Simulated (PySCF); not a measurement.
C₅H₇ClN₂Si

Input

```
{"job": {"kind": "nmr", "xc": "PBE0", "basis": "pcSseg-1"}, "charge": 0, "multiplicity": 1}
C     -3.228197    -0.563519    -0.231893
C     -2.118849    -0.673974     0.487937
C     -0.817139    -0.197167     0.077621
C     -0.444080     0.482763    -1.111976
C      0.899747     0.683142    -0.958870
Cl     2.047243     1.435265    -1.965174
N      1.295180     0.162025     0.227893
Si     2.912826     0.122752     0.925824
N      0.239684    -0.373443     0.854975
H     -4.170892    -0.939442     0.126188
H     -3.237394    -0.095218    -1.201491
H     -2.127049    -1.147495     1.459630
H     -1.060027     0.773319    -1.935779
H      2.700357    -0.560330     2.190087
H      3.344855     1.513055     1.059358
H      3.756137    -0.612788    -0.015741
```

Launched as:

```sh
OMP_NUM_THREADS=1 python probes_run.py task.json out
```

Geometry: GFN2-xTB.

Method: PySCF 2.14.0, PBE0/pcSseg-1, SCF density, gas phase, non-relativistic.

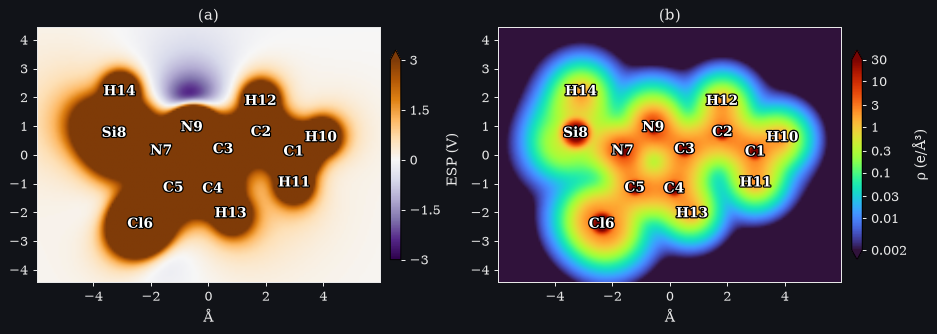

Figure 1. (a) molecular electrostatic potential; (b) electron density on the plane of atoms C3, C4 and C5.

### What do the fields say about this system?

- The plane passes through C, Cl, N, Si and H nuclei.
- C–N (1.32 Å): the density is about 2.5 e/Å³ at the midpoint.
- C–C (1.33 Å): ρ is about 2.3 e/Å³ halfway.
- N–N (1.34 Å): ρ at the midpoint is about 2.5 e/Å³.
- C–Cl (1.70 Å): the density is about 1.5 e/Å³ at the midpoint.
- Si–N (1.76 Å): ρ at the midpoint is about 1 e/Å³.
- In this plane, outside the dense part of the molecule, the potential is most negative (−2.4 V) near N9.

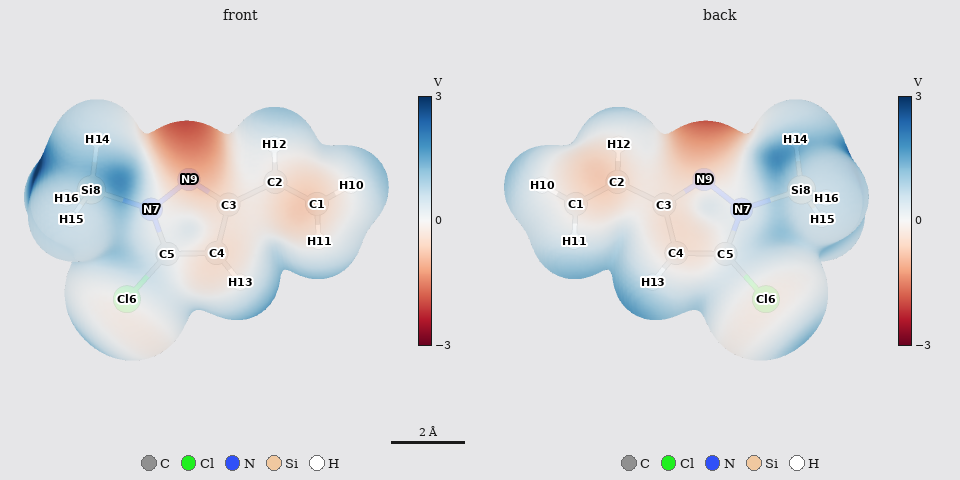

Figure 2. The molecular electrostatic potential painted on the density surface at 0.004 e/bohr³, seen from the front and from behind; red is negative and blue positive.

### Which sites attract a positive test charge, and which a negative one?

A positive charge is drawn to the negative regions and a negative charge to the positive ones. The most negative region (about −1.9 V, or −44 kcal/mol for a unit charge) lies over N9, the most positive (about +2.9 V, or +67 kcal/mol for a unit charge) over Si8. Cl6 shows a σ-hole: about +1.3 V, or +30 kcal/mol for a unit charge at the tip opposite its bond, against about +0.2 V on its flanks. N9 is a likely acceptor of a hydrogen bond.

### How polar is the molecule by this calculation?

Its dipole moment is 0.99 D.

The PBE0/pcSseg-1 NMR shielding run behind this (16 atoms in its input) took 79 s on one thread of Arm Neoverse N1, with a peak memory of 0.91 GiB. The host was shared, so the time is rough.
